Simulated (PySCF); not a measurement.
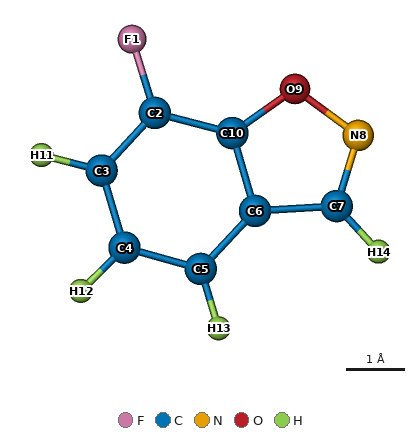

Fig. 1: The structure as given in the input (ball-and-stick view, seen on its broad side; atoms are numbered from 1 in the order of the input).

# Run report: C7H4FNO, excited-state calculation

C7H4FNO, SMILES Fc1cccc2cnoc12, computed with TDA X3LYP/6-31G, vertical, gas phase, core orbitals frozen in the response (PySCF 2.14.0).

The geometry comes from this level: GFN2-xTB. It belongs to a series of runs on one base structure; here: X3LYP/6-31G; 6 states, TDA; level_shift 0.1; guess vsap.

## The input
```
{"job": {"kind": "uv", "xc": "X3LYP", "basis": "6-31G", "nstates": 6, "ntriplets": 0, "tda": true, "scf": {"level_shift": 0.1, "guess": "vsap"}}, "charge": 0, "multiplicity": 1}
F     -0.779532     2.794080     0.207739
C     -0.645779     1.461875     0.107000
C     -1.757581     0.652354     0.040501
C     -1.632906    -0.736520    -0.063955
C     -0.401764    -1.348318    -0.104548
C      0.729435    -0.535344    -0.038990
C      2.145383    -0.718001    -0.048067
N      2.758509     0.417522     0.040616
O      1.837223     1.415386     0.113396
C      0.611349     0.865995     0.067547
H     -2.732558     1.111926     0.070158
H     -2.531173    -1.332084    -0.112557
H     -0.303773    -2.418981    -0.184825
H      2.702489    -1.630361    -0.116182
```

The first line tells a small driver script what to run in PySCF; the rest is the geometry in Å.

Run on 1 CPU thread, shared host.

Command:
```bash
OMP_NUM_THREADS=1 python <driver script> task.json out
```

## What the program printed
```
final grid: 133752 points
cycle   1  E = -497.9945922248  dE = -3.203e-01  |g| = 1.484e+00  |ddm| = 4.639e+00
cycle   2  E = -497.8050631685  dE =  1.895e-01  |g| = 1.864e+00  |ddm| = 4.619e+00
cycle   3  E = -498.5271056610  dE = -7.220e-01  |g| = 3.356e-01  |ddm| = 2.358e+00
cycle   4  E = -498.5556132330  dE = -2.851e-02  |g| = 6.169e-02  |ddm| = 4.646e-01
cycle   5  E = -498.5562331635  dE = -6.199e-04  |g| = 3.596e-02  |ddm| = 1.030e-01
cycle   6  E = -498.5565713375  dE = -3.382e-04  |g| = 6.617e-03  |ddm| = 4.021e-02
cycle   7  E = -498.5565819825  dE = -1.064e-05  |g| = 3.902e-03  |ddm| = 1.160e-02
cycle   8  E = -498.5565858323  dE = -3.850e-06  |g| = 1.052e-03  |ddm| = 5.056e-03
cycle   9  E = -498.5565862436  dE = -4.113e-07  |g| = 4.396e-04  |ddm| = 1.807e-03
cycle  10  E = -498.5565863345  dE = -9.094e-08  |g| = 1.044e-04  |ddm| = 8.941e-04
cycle  11  E = -498.5565863434  dE = -8.882e-09  |g| = 7.192e-05  |ddm| = 2.875e-04
cycle  12  E = -498.5565863457  dE = -2.316e-09  |g| = 2.603e-05  |ddm| = 1.385e-04
cycle  13  E = -498.5565863461  dE = -4.063e-10  |g| = 1.033e-05  |ddm| = 6.205e-05
level shift removed, Fock matrix diagonalised once more
converged SCF energy = -498.5565863461

Static polarisability (au): isotropic 70.004, principal 25.678 83.430 100.905

Singlet excitations
state   eV       nm        f      main configurations
  1   5.1788    239.4   0.04241   H->L 0.53, H-1->L 0.21, H->L+1 0.13
  2   5.7928    214.0   0.09559   H-1->L 0.37, H->L 0.31, H->L+1 0.23
  3   5.8974    210.2   0.01087   H-2->L 0.98
  4   6.9006    179.7   0.27875   H-3->L 0.34, H->L+1 0.22, H-1->L+2 0.17
  5   6.9775    177.7   0.09155   H->L+2 0.39, H-1->L+1 0.31, H-3->L 0.15
  6   7.1714    172.9   0.00044   H-2->L+1 0.98
```

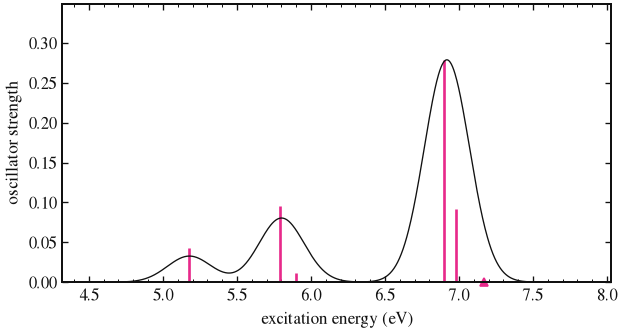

Fig. 2: Computed excitations as sticks (degenerate states added up, dark ones marked on the axis), with a Gaussian envelope of 0.35 eV full width at half maximum, scaled to the tallest. Of the 6 states the lowest lies at 5.18 eV (f = 0.042); the strongest line is at 6.90 eV, or 180 nm (f = 0.279).

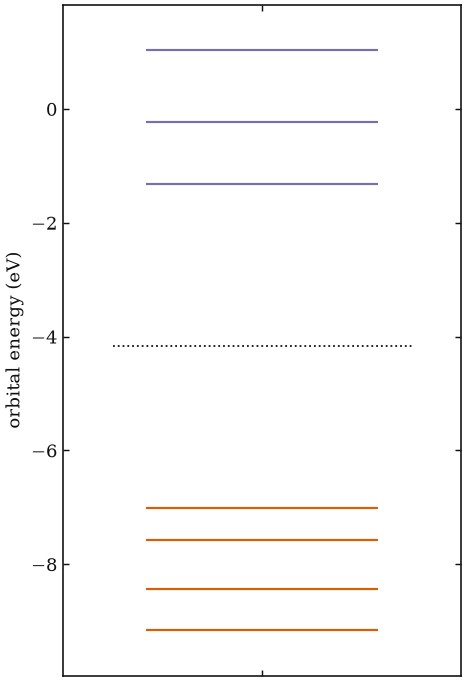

Fig. 3: Orbital energies near the frontier; the dotted line parts filled from empty levels, and levels within 0.02 eV of each other stand side by side. Highest filled −7.00 eV, lowest empty −1.33 eV, 5.67 eV apart.

## Summary

```csv
quantity,value
outcome,converged
total energy,−498.556586 hartree
HOMO,−7.00 eV
LUMO,−1.33 eV
dipole moment,4.57 D
mean polarisability,70.00 a.u.
lowest excitation,5.18 eV
wall time,20 s
peak memory,0.57 GiB
```

Settings noted for this run: X3LYP/6-31G; 6 states, TDA; level_shift 0.1; guess vsap.

Hardware: one thread of Arm Neoverse N1. The machine was shared with other jobs.
